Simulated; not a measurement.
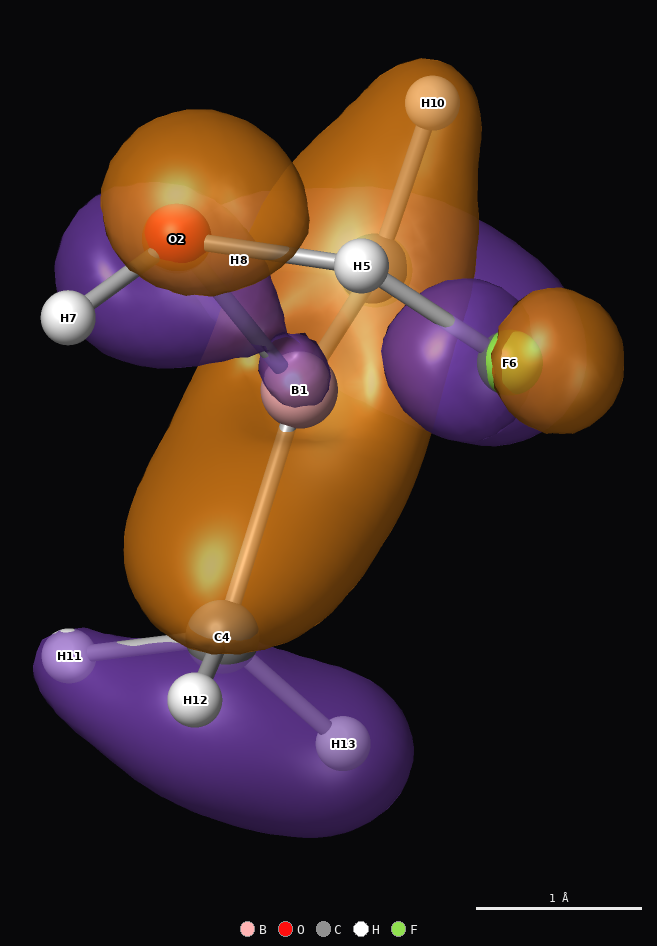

Figure. C2H8BFO. The HOMO−1 at ±0.15 Å⁻³ᐟ² (orange and purple are the two phases), seen at an oblique angle.

A transition-state structure; geometry: PBE0-D4/def2-TZVP.

Method: RKS PBE0-D4/def2-TZVPP.

Input file:

```
crystal:
  periodic: [false, false, false]
  atoms:
    - {symbol: B, position_ang: [0.095361, -0.003990, 0.113036]}
    - {symbol: O, position_ang: [1.612544, -0.155920, 0.199586]}
    - {symbol: C, position_ang: [-0.675199, -1.291113, 0.572756]}
    - {symbol: C, position_ang: [-0.411202, 0.931776, -1.047354]}
    - {symbol: H, position_ang: [1.291975, 0.571865, 1.153049]}
    - {symbol: F, position_ang: [0.301505, 0.969897, 1.515744]}
    - {symbol: H, position_ang: [2.056111, 0.362846, -0.478964]}
    - {symbol: H, position_ang: [-0.701162, -2.021215, -0.243307]}
    - {symbol: H, position_ang: [-1.712172, -1.064735, 0.833078]}
    - {symbol: H, position_ang: [-0.205717, -1.776740, 1.431867]}
    - {symbol: H, position_ang: [-0.376725, 0.400796, -2.004991]}
    - {symbol: H, position_ang: [0.176064, 1.849726, -1.154002]}
    - {symbol: H, position_ang: [-1.451283, 1.226708, -0.890499]}
basis:
  gaussian: {orbitals: def2-TZVPP}
hamiltonian: {xc: pbe0, dispersion: d4}
output: {orbitals: {seedname: orbitals}}
```

Launched as:

```sh
dft run in.yaml --threads 8 --pin off --events-out ev --progress --plain --max-ram 19148MiB
```

What is the character of this orbital?

Answer. By Hirshfeld shares it lies mainly on C3 (about 20 %), C4 (about 20 %), O2 (about 15 %), B1 (about 15 %), F6 (about 10 %) and H9 (about 5 %). Its energy is −9.77 eV.

Cost: the PBE0-D4/def2-TZVPP run behind this (13 atoms in its input) took 1.6 s on 8 threads of Arm Neoverse V1. The host was shared, and the program was a development build.
